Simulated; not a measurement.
**SnS2/HfS2: short-period superlattices**

How do the layer thicknesses change the gap of SnS2/HfS2? The crystals are SnS2 1T layers and HfS2 1T layers, on a common net of side 3.655 Å (-0.7 % and +0.7 % against typed lattice constants near PBE's). Layer spacings come from each crystal relaxed along the normal on that net, and the joins take the mean spacing. The stacks are then relaxed. The first steps treat the bulk crystals alone.

Main program and level: unnamed code; PBE+D3(BJ) DFT, plane waves, PAW files, in the first sound run; inputs show where later runs differ.

## Step 1: The starting structure

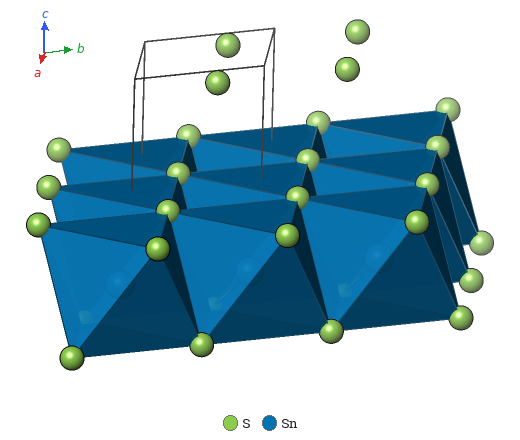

The cell as given, slightly off an axis (sulfur green, tin blue). 2×2×1 cells are drawn. Bonds to atoms that aren't drawn are left out. Some periodic images of atoms are drawn too.

As a file:

```cif
data_structure
_symmetry_space_group_name_H-M 'P-3m1'
_symmetry_Int_Tables_number 164
_cell_length_a 3.6550
_cell_length_b 3.6550
_cell_length_c 5.9000
_cell_angle_alpha 90.000
_cell_angle_beta 90.000
_cell_angle_gamma 120.000
_cell_volume 68.26
loop_
_atom_site_label
_atom_site_type_symbol
_atom_site_symmetry_multiplicity
_atom_site_Wyckoff_symbol
_atom_site_fract_x
_atom_site_fract_y
_atom_site_fract_z
_atom_site_occupancy
S1 S 2 d 0.33333 0.66667 0.74915 1
Sn1 Sn 1 a 0.00000 0.00000 0.00000 1
```

## Step 2: Relaxing along the normal, strain -0.0068, crystal SnS2 1T layers

The crystal is held to the common net and relaxed along the normal.

File input.yaml:

```yaml
crystal:
  lattice:
    - [3.655, 0.0, 0.0]
    - [-1.8275, 3.1653228508, 0.0]
    - [0.0, 0.0, 5.9]
  atoms:
    - { symbol: S, position: [0.3333333333, 0.6666666667, 0.0] }
    - { symbol: Sn, position: [0.0, 0.0, 0.2508474576] }
    - { symbol: S, position: [0.6666666667, 0.3333333333, 0.5016949153] }
kpoints:
  mp_grid: { grid: [8, 8, 4] }
scf:
  occupations: { method: fixed }
  max_iter: 120
hamiltonian:
  xc: pbe
  dispersion: d3bj
output: {}
relax:
  f_tol: 0.01
  max_steps: 40
  cell: { fix: [a, b, angles] }
```

Launch:

```
$ dft run input.yaml --threads 4 --pin off --max-ram 8192MiB --backend cpu --events-out ev --progress --plain --runs-dir out
```

Numbers of over 12 decimals in the logs are rounded to 6 here.

The program printed:

```text
Engine: dft, aarch64-unknown-linux-gnu
Pseudopotentials: kind: paw
Pseudopotential: S, paw, valence charge 6, recommended cutoff 420 eV (normal), S.paw
Pseudopotential: Sn, paw, valence charge 14, recommended cutoff 420 eV (normal), Sn.paw
Functional definition: PBE
  parameter kappa = 0.804
  parameter beta = 0.066725
  exchange = pbe_x(kappa = kappa, mu = beta*pi^2/3)
  correlation = pbe_c(beta = beta)
Crystal: 3 atoms, lattice volume = 68.259 Å³
Basis set: ecut = 420 eV, 1315 PW (Γ), exchange–correlation on 50×50×80 points (8 copies of the dense FFT grid, shifted against one another)
Bands: 17, of which v1, the nominal top of the filled ones, is band 13 counted from 1 (12 counted from 0)
Symmetry: 12 space group operations
Space group: P-3m1 (ITA 164), of the structure as read, at distance tolerance 4.1e-5 Å
k-points: 35 of 256
Non-local potential: S, projectors of the file, l = 0: 2, l = 1: 2, l = 2: 2
Non-local potential: Sn, projectors of the file, l = 0: 2, l = 1: 2, l = 2: 2, l = 3: 2
PAW form: soft (Blöchl's): semilocal exchange-correlation on the pseudo side does not see the compensation charge
PAW one-centre angular grid: S, 110 points (default); XC on 64 Gauss nodes
PAW one-centre angular grid: Sn, 590 points (default); XC on 64 Gauss nodes
Initial density: superposition of atomic densities (neutral atoms: chi_scale 0, normalization atom), corrected by the library's trained network
Initial wavefunctions: pseudopotential atomic-orbital guess
Functional: x = pbe(κ = 0.804, μ = 0.219515), c = pbe(β = 0.066725)
SCF iter   1: F=—  HF=-7830.397459 eV  |F-HF|=—  |Δ(HF+E_count)|=         —  Δρ=1.11e-3  dr2=5.90e-4  ethr=1.77e-3  ⟨swp⟩=5.0  Hψ=2792  notcnv=0  defer=67
preconditioner: auto → Resta (q_TF=auto, 2.323 Å⁻¹)  ε∞=3.0  [insulator: Δε(μ)=1.441 eV  Ē_g=16.054 eV  n_scr=22 (ndim 8)  ℏωp=22.9 eV  f_vac=0.023  ε∞_Penn≈3.0]
SCF iter   2: F=—  HF=-7830.396852 eV  |F-HF|=—  |Δ(HF+E_count)|=   6.07e-4  Δρ=6.04e-4  dr2=2.44e-4  ethr=2.27e-6  ⟨swp⟩=2.0  Hψ=1401  notcnv=0  defer=69
SCF iter   3: F=—  HF=-7830.397037 eV  |F-HF|=—  |Δ(HF+E_count)|=   1.85e-4  Δρ=3.84e-4  dr2=8.06e-5  ethr=9.37e-7  ⟨swp⟩=2.0  Hψ=1121  notcnv=0  defer=69
SCF iter   4: F=—  HF=-7830.397068 eV  |F-HF|=—  |Δ(HF+E_count)|=   3.10e-5  Δρ=1.56e-4  dr2=1.38e-5  ethr=3.10e-7  ⟨swp⟩=2.5  Hψ=886  notcnv=0  defer=68
SCF iter   5: F=—  HF=-7830.397065 eV  |F-HF|=—  |Δ(HF+E_count)|=   3.84e-6  Δρ=4.76e-5  dr2=2.70e-6  ethr=5.30e-8  ⟨swp⟩=2.0  Hψ=1050  notcnv=0  defer=69
SCF iter   6: F=—  HF=-7830.397064 eV  |F-HF|=—  |Δ(HF+E_count)|=   6.63e-7  Δρ=2.48e-5  dr2=4.88e-7  ethr=1.04e-8  ⟨swp⟩=2.3  Hψ=767  notcnv=0  defer=69
SCF iter   7: F=-7830.397064 eV  HF=-7830.397064 eV  |F-HF|=3.58e-8  |Δ(HF+E_count)|=   1.62e-7  Δρ=7.20e-6  dr2=3.95e-8  ethr=3.85e-10  ⟨swp⟩=3.1  Hψ=2487  notcnv=0
SCF 1 converged in 7 iterations: F = -7830.397064 eV  dr2 = 3.95e-8
  greatest PAW one-centre occupation: 0.993 electrons in one spin orbital (limit 2), on the Sn atom at site 1 (counted from 0), in its partial waves of l = 2
relax step   1: F+E_penalty+E_count = -7830.39706369 eV  Δ(F+E_penalty+E_count) = +0.000e0 eV  max|allowed force component| = 5.872e-2 eV/Å  Δτ_max = 0.0000 Å  P = +0.403 GPa  Ω = 68.259 Å³  fix = [a, b, alpha, beta, gamma]  reactions: a +0.592, b +0.592 GPa  (7 SCF iters, dr2 threshold 1.00e-7 eV, accepted)
Crystal: 3 atoms, lattice volume = 67.620 Å³
Initial density: handed on by an earlier stage of this run
Initial wavefunctions: those handed on with the density
iter 1 solved again at ethr=1.99e-6 eV; its pass at ethr=3.10e-3 eV (dr2=5.17e-4 eV) is discarded
SCF iter   1: F=—  HF=-7830.397840 eV  |F-HF|=—  |Δ(HF+E_count)|=         —  Δρ=1.07e-3  dr2=5.22e-4  ethr=1.99e-6  ⟨swp⟩=2.1  Hψ=3492  notcnv=0  defer=35
automatic band count: iteration 1 solves 16 bands in place of 17: the levels show a gap, and the empty bands left out lie too high to hold charge; the band table lists the bands solved (type scf.n_extra_bands for more)
preconditioner: auto → Resta (q_TF=auto, 2.327 Å⁻¹)  ε∞=3.2  [insulator: Δε(μ)=1.370 eV  Ē_g=15.537 eV  n_scr=22 (ndim 8)  ℏωp=23.0 eV  f_vac=0.017  ε∞_Penn≈3.2]
SCF iter   2: F=—  HF=-7830.397753 eV  |F-HF|=—  |Δ(HF+E_count)|=   8.70e-5  Δρ=5.82e-4  dr2=1.47e-4  ethr=1.99e-6  ⟨swp⟩=1.9  Hψ=762  notcnv=0  defer=23
SCF iter   3: F=—  HF=-7830.397780 eV  |F-HF|=—  |Δ(HF+E_count)|=   2.72e-5  Δρ=7.60e-5  dr2=7.97e-6  ethr=5.67e-7  ⟨swp⟩=2.2  Hψ=783  notcnv=0  defer=14
SCF iter   4: F=—  HF=-7830.397781 eV  |F-HF|=—  |Δ(HF+E_count)|=   8.65e-7  Δρ=3.18e-5  dr2=7.55e-7  ethr=3.07e-8  ⟨swp⟩=2.3  Hψ=810  notcnv=0  defer=15
SCF iter   5: F=-7830.397782 eV  HF=-7830.397782 eV  |F-HF|=2.31e-8  |Δ(HF+E_count)|=   8.32e-7  Δρ=6.04e-6  dr2=2.01e-8  ethr=8.29e-10  ⟨swp⟩=5.0  Hψ=2052  notcnv=0
SCF 2 converged in 5 iterations: F = -7830.397782 eV  dr2 = 2.01e-8
relax step   2: F+E_penalty+E_count = -7830.39778161 eV  Δ(F+E_penalty+E_count) = -7.179e-4 eV  max|allowed force component| = 8.453e-2 eV/Å  Δτ_max = 0.0254 Å  P = +0.005 GPa  Ω = 67.620 Å³  energy of the carried Pulay correction = +1.706e-4 eV  fix = [a, b, alpha, beta, gamma]  reactions: a +0.320, b +0.320 GPa  (5 SCF iters, dr2 threshold 2.16e-7 eV, accepted)
Crystal: 3 atoms, lattice volume = 67.581 Å³
iter 1 solved again at ethr=2.26e-7 eV; its pass at ethr=3.10e-3 eV (dr2=5.88e-5 eV) is discarded
SCF iter   1: F=—  HF=-7830.398409 eV  |F-HF|=—  |Δ(HF+E_count)|=         —  Δρ=3.25e-4  dr2=7.06e-5  ethr=2.26e-7  ⟨swp⟩=3.1  Hψ=3181  notcnv=0  defer=35
automatic band count: iteration 1 solves 16 bands in place of 17: the levels show a gap, and the empty bands left out lie too high to hold charge; the band table lists the bands solved (type scf.n_extra_bands for more)
preconditioner: auto → Resta (q_TF=auto, 2.327 Å⁻¹)  ε∞=3.2  [insulator: Δε(μ)=1.387 eV  Ē_g=15.553 eV  n_scr=22 (ndim 8)  ℏωp=23.0 eV  f_vac=0.019  ε∞_Penn≈3.2]
SCF iter   2: F=—  HF=-7830.398442 eV  |F-HF|=—  |Δ(HF+E_count)|=   3.32e-5  Δρ=1.70e-4  dr2=1.90e-5  ethr=2.26e-7  ⟨swp⟩=2.3  Hψ=824  notcnv=0  defer=35
SCF iter   3: F=—  HF=-7830.398437 eV  |F-HF|=—  |Δ(HF+E_count)|=   4.77e-6  Δρ=2.67e-5  dr2=9.10e-7  ethr=7.32e-8  ⟨swp⟩=2.5  Hψ=814  notcnv=0  defer=35
SCF iter   4: F=-7830.398437 eV  HF=-7830.398437 eV  |F-HF|=4.37e-8  |Δ(HF+E_count)|=   4.14e-8  Δρ=1.08e-5  dr2=7.75e-8  ethr=1.15e-9  ⟨swp⟩=5.0  Hψ=2094  notcnv=0
SCF 3 converged in 4 iterations: F = -7830.398437 eV  dr2 = 7.75e-8
relax step   3: F+E_penalty+E_count = -7830.39843740 eV  Δ(F+E_penalty+E_count) = -6.558e-4 eV  max|allowed force component| = 1.291e-2 eV/Å  Δτ_max = 0.0057 Å  P = +0.294 GPa  Ω = 67.581 Å³  energy of the carried Pulay correction = +1.812e-4 eV  fix = [a, b, alpha, beta, gamma]  reactions: a +0.518, b +0.518 GPa  (4 SCF iters, dr2 threshold 3.00e-7 eV, accepted)
[...]
relax step   4: F+E_penalty+E_count = -7830.39852527 eV  Δ(F+E_penalty+E_count) = -8.787e-5 eV  max|allowed force component| = 2.348e-4 eV/Å  Δτ_max = 0.0015 Å  P = +0.382 GPa  Ω = 67.447 Å³  energy of the carried Pulay correction = +2.171e-4 eV  fix = [a, b, alpha, beta, gamma]  reactions: a +0.580, b +0.580 GPa  (4 SCF iters, dr2 threshold 5.98e-8 eV, accepted)
Initial wavefunctions: pseudopotential atomic-orbital guess (no wavefunctions were taken with the density)
iter 1 solved again at ethr=3.17e-7 eV; its pass at ethr=3.10e-3 eV (dr2=8.24e-5 eV) is discarded
SCF iter   1: F=—  HF=-7830.398264 eV  |F-HF|=—  |Δ(HF+E_count)|=         —  Δρ=1.36e-5  dr2=1.78e-8  ethr=3.17e-7  ⟨swp⟩=3.3  Hψ=4435  notcnv=0  defer=70
eigensolver tolerance schedule: the retry pair's looser diagonalisation over-reported the residual by 4622.53 of it (diagonalisation noise at 0.90 of the residual, at the tolerance the schedule requests for it); recorded, not acted on — ethr = c·dr2/N_el stays at c = 1.0e-1
preconditioner: auto → Resta (q_TF=auto, 2.328 Å⁻¹)  ε∞=3.1  [insulator: Δε(μ)=1.374 eV  Ē_g=16.056 eV  n_scr=22 (ndim 8)  ℏωp=23.1 eV  f_vac=0.019  ε∞_Penn≈3.1]
SCF iter   2: F=—  HF=-7830.398311 eV  |F-HF|=—  |Δ(HF+E_count)|=   4.71e-5  Δρ=7.24e-6  dr2=5.66e-9  ethr=6.85e-11  ⟨swp⟩=2.7  Hψ=1214  notcnv=0  defer=65
SCF iter   3: F=—  HF=-7830.398311 eV  |F-HF|=—  |Δ(HF+E_count)|=   2.36e-8  Δρ=1.18e-6  dr2=6.02e-10  ethr=2.18e-11  ⟨swp⟩=2.0  Hψ=1050  notcnv=0  defer=65
SCF iter   4: F=—  HF=-7830.398311 eV  |F-HF|=—  |Δ(HF+E_count)|=  1.70e-10  Δρ=3.97e-7  dr2=7.79e-11  ethr=2.32e-12  ⟨swp⟩=2.2  Hψ=964  notcnv=0  defer=65
SCF iter   5: F=-7830.398311 eV  HF=-7830.398311 eV  |F-HF|=1.82e-12  |Δ(HF+E_count)|=  8.91e-11  Δρ=1.13e-7  dr2=1.20e-11  ethr=1.00e-12  ⟨swp⟩=6.1  Hψ=2635  notcnv=0
SCF 5 converged in 5 iterations: F = -7830.398311 eV  dr2 = 1.20e-11
relax step   5: F+E_penalty+E_count = -7830.39831075 eV  Δ(F+E_penalty+E_count) = +2.145e-4 eV  max|allowed force component| = 3.567e-4 eV/Å  Δτ_max = 0.0000 Å  P = +0.381 GPa  Ω = 67.447 Å³  fix = [a, b, alpha, beta, gamma]  reactions: a +0.580, b +0.580 GPa  stress off target by 1.61e-2 GPa on what of the cell is left free  SCF on the basis re-selected at this cell (its energy is not comparable with the rows above)  (5 SCF iters)
basis re-selected at this cell: Δ(F+E_penalty+E_count) = +2.145e-4 eV, ΔP = -0.001 GPa vs the last step (what re-selecting the basis moved, of the pressure what is left beyond the Pulay correction that the steps carried, after the strain that the cell walked since its last selection, with what the two solves' SCF thresholds leave and, on support functions, any second-order correction that the steps lacked; it is no m [...]
SCF converged after 5 iterations
Free energy (F): -7830.398311 eV
Harris-Foulkes:  -7830.398311 eV  (|F-HF|=1.82e-12)
Internal energy: -7830.398311 eV  (E = F + TS)
E sigma→0 (E₀):  -7830.398311 eV
Fermi energy:    6.681517 eV
--- Per-component energies (eV) ---
  E_band       = -116.027319
  E_kinetic    = 400.821591
  E_local      = -1546.770153  (includes V_loc(G=0)·N_el)
  E_nonlocal   = 27.054008
  E_hartree    = 823.378258
  E_xc         = -574.870584
  E_vxc        = -268.975133  (∫ρ·V_xc dr)
  E_paw        = -5343.225965  (= ΣΔE_a)
  E_vpaw       = -374.914216  (= ΣTr[D̂ρ^β])
  E_aug_tail   = 0.000003  (compensation charges beyond the density's cutoff)
  E_ewald      = -1615.796977
  E_disp       = -0.988491  (pairwise vdW)
  E_smearing   = -0.000000  (= −TS)
  E_closure    = 0.000000  (closes the sum)
  Σ components = -7830.398311   (vs F -7830.398311, Δ=0.00e0)
--- Forces (eV/Å), atoms counted from 1 ---
  atom   1  S     -0.00000000     0.00000000    -0.00035668
  atom   2  Sn     0.00000000     0.00000000     0.00000000
  atom   3  S     -0.00000000    -0.00000000     0.00035668
  max |Σ_I F_I| component: 2.78e-17 eV/Å
--- Stress (GPa, compression-positive) ---
        0.579865      -0.000000      -0.000000
        0.000000       0.579865       0.000000
        0.000000       0.000000      -0.016125
  P = ⅓ Tr σ = 0.3812 GPa (3.812 kbar)
--- Relaxed structure (4 steps of the walk, 4 accepted, 1 SCFs on fresh bases) ---
  F+E_penalty+E_count = -7830.39831075 eV   max|allowed force component| = 3.567e-4 eV/Å   (the final SCF, on the basis selected at the relaxed cell)
  cell:  # Å, volume = 67.4471 Å³
    - [3.655000, 0, 0]
    - [-1.827500, 3.165323, 0]
    - [0, 0, 5.829857]
  atoms:
    - { symbol: S, position: [0.333333, 0.666667, -0.0035963] }
    - { symbol: Sn, position: [0, 0, 0.250847] }
    - { symbol: S, position: [0.666667, 0.333333, 0.505291] }
```

Run time: 3.5 s. Hardware: 4 threads of Arm Neoverse V1, shared host; peak memory 0.38 GiB; 11 s of CPU time.

Relaxation path:

```
step  energy less that of the first step (eV)  largest force component (eV/Å)  pressure (GPa)  volume (Å³)
   1                                   0.0000                          0.0587            0.40        68.26
   2                                  -0.0007                          0.0845            0.01        67.62
   3                                  -0.0014                          0.0129            0.29        67.58
   4                                  -0.0015                          0.0002            0.38        67.45
  5*                                  -0.0012                          0.0004            0.38        67.45
```

Relaxation steps marked * repeat the geometry before them on a plane-wave basis chosen anew for their cell, so energy and pressure can jump there.

Forces are held to the 12 operations that the run works with; a distortion that breaks them can't arise in this run.

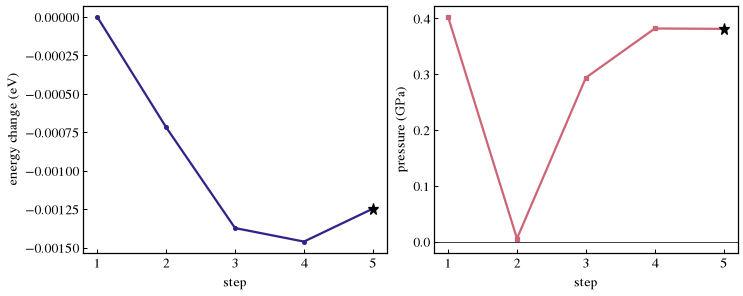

Energy and pressure along the relaxation. Stars mark steps on a basis chosen anew.

```
conventional cell, symmetrised  before  after  change
                         a (Å)   3.655  3.655  -0.0 %
                         b (Å)   3.655  3.655  -0.0 %
                         c (Å)   5.900  5.830  -1.2 %
              volume (Å³/atom)   22.75  22.48  -1.2 %
```

The atoms that moved most (Å, as changes of fractional coordinates times the final cell):

```
atom     dx     dy      dz  length
  S3  0.000  0.000   0.021   0.021
  S1  0.000  0.000  -0.021   0.021
```

The relaxed structure:

```xyz
3
Lattice="3.6550 0.0000 0.0000 -1.8275 3.1653 0.0000 0.0000 0.0000 5.8299" Properties=species:S:1:pos:R:3 pbc="T T T"
S     0.0000    2.1102   -0.0210
Sn    0.0000    0.0000    1.4624
S     1.8275    1.0551    2.9458
```

This step gave:

```
free energy  : -7830.3983 eV
Fermi energy : 6.682 eV
pressure     : 0.3812 GPa
```

The relaxation ends with a largest force component of 3.6e-4 eV/Å.

## Step 3: Band edges, strain -0.0068, crystal SnS2 1T layers

This step: PBE DFT, plane waves, PAW files.

The band edges of this cell are searched, off the mesh as well.

File input.yaml:

```yaml
crystal:
  lattice:
    - [3.655, 0.0, 0.0]
    - [-1.8275, 3.1653228508, 0.0]
    - [0.0, 0.0, 5.8298565155]
  atoms:
    - { symbol: S, position: [0.3333333333, 0.6666666667, -0.003596301] }
    - { symbol: Sn, position: [0.0, 0.0, 0.2508474576] }
    - { symbol: S, position: [0.6666666667, 0.3333333333, 0.5052912162] }
kpoints:
  mp_grid: { grid: [8, 8, 4] }
  band_path: { path: [VBM, CBM], npoints: 24 }
scf:
  occupations: { method: fixed }
  max_iter: 120
hamiltonian:
  xc: pbe
output:
  eigenvalues: true
checkpoint:
  write: SnS2.run
  compress: false
  write_wavefunctions: false
```

The program printed:

```text
[...]
Crystal: 3 atoms, lattice volume = 67.447 Å³
Basis set: ecut = 420 eV, 1315 PW (Γ)
Bands: 17, of which v1, the nominal top of the filled ones, is band 13 counted from 1 (12 counted from 0)
Symmetry: 12 space group operations
[...]
k-points: 35 of 256
[...]
SCF iter   1: F=—  HF=-7829.410402 eV  |F-HF|=—  |Δ(HF+E_count)|=         —  Δρ=1.11e-3  dr2=6.21e-4  ethr=1.77e-3  ⟨swp⟩=5.0  Hψ=2789  notcnv=0  defer=66
[...]
SCF iter   7: F=-7829.409862 eV  HF=-7829.409862 eV  |F-HF|=3.07e-8  |Δ(HF+E_count)|=   1.74e-7  Δρ=6.89e-6  dr2=3.48e-8  ethr=3.85e-10  ⟨swp⟩=4.1  Hψ=2972  notcnv=0
SCF 1 converged in 7 iterations: F = -7829.409862 eV  dr2 = 3.48e-8
[...]
NSCF: frozen V_eff on 34 k-points
[...]
SCF converged after 7 iterations
Free energy (F): -7829.409862 eV
[...]
Internal energy: -7829.409862 eV  (E = F + TS)
E sigma→0 (E₀):  -7829.409862 eV
Fermi energy:    6.681554 eV
[...]
--- Band table (eV; the first three rows and the last of 35) ---
  k-point 0: bands = [... 9 lower, 6.0082, 6.2518, 6.2518, 6.6816, 8.4876, 10.2763, 12.0576, 12.0576]
  k-point 1: bands = [... 9 lower, 5.9449, 5.9449, 6.3440, 6.3440, 9.2292, 10.3205, 11.9062, 11.9062]
  k-point 2: bands = [... 9 lower, 5.9029, 5.9029, 6.4154, 6.4154, 9.7238, 10.3512, 11.7652, 11.7652]
  k-point 34: bands = [... 9 lower, 2.7212, 3.4152, 6.2187, 6.3358, 9.4629, 11.8854, 12.0242, 13.4617]
```

Elapsed: 2.9 s, on 4 threads; peak memory 0.34 GiB.

Numbers from this step:

```
free energy         : -7829.4099 eV
gap on the k-mesh   : 1.374 eV
gap on path         : 1.264 eV, by band count; negative where bands overlap
edge places on path : 0, 0.8051 1/A along the path
```

Electronic bands along the path, in eV, zero at the Fermi level (highest filled level under fixed occupations); v1 is the highest filled band, c1 the lowest empty one:

```
point     v4     v3     v2     v1    c1    c2    c3    c4
  VBM  -1.34  -0.52  -0.43   0.02  2.45  4.18  5.06  5.60
  CBM  -2.40  -2.12  -0.84  -0.62  1.28  4.63  6.10  6.42
```

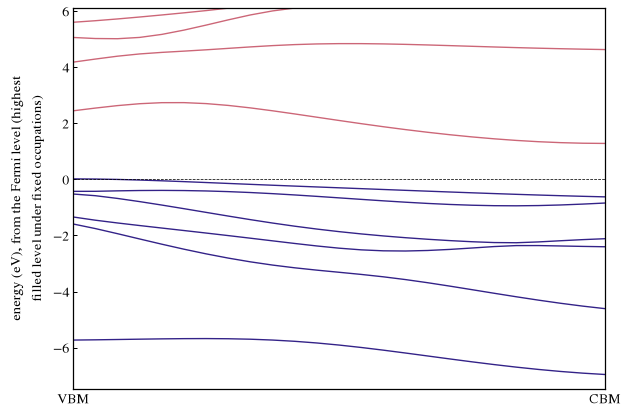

Electronic bands along the path; lines of filled and empty bands in two colours.

The searched edges give 1.26 eV, under the 1.37 eV of the mesh, which misses an edge.

(Part 1 of 4 ends here.)

[Logs are printed without paths, hosts, clocks, repeated set-up lines and the standing remarks that a program may print on its own settings, such as how far it seeks lower states.]

[Hosts, paths, dates, database ids (printed as entryN), source tags and the programs' standing remarks are cut or masked in the printed files.]
